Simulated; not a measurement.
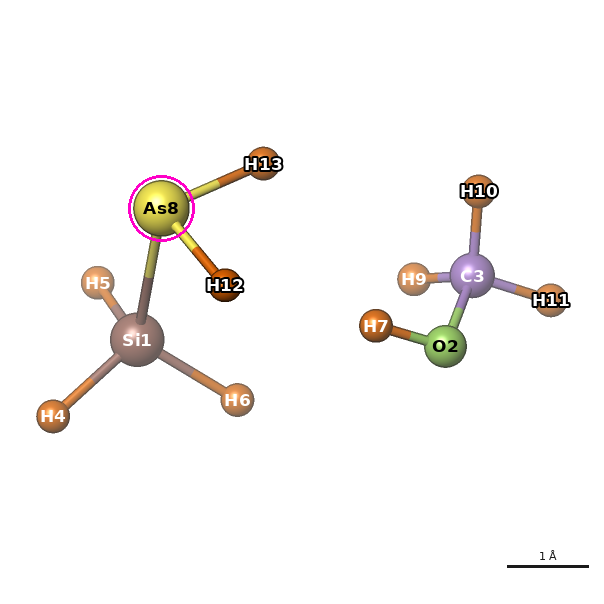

Orthographic view. Depth is shown by fading: the farther an atom, the more it takes the colour of the background. Computed geometry: PBE0-D4/def2-TZVP optimisation.

> Name the neighbours of the circled atom.

The circled atom is As8; it is bonded to Si1, H12, H13.

> Which two atoms are farthest apart in space?

H4 and H11, 6.39 Å.

> Which atom is nearest the viewer?

H12, 2.2 Å in front of the mean position.

> Of C3 and H9, which is nearer the viewer?

C3; the bond to H9 points away from the viewer, so it looks shorter than its 1.10 Å.

Time and hardware: the PBE0-D4/def2-TZVP run behind this (13 atoms in its input) took 2.1 min on 8 threads of Arm Neoverse V2. The host was shared, and the program was a development build.
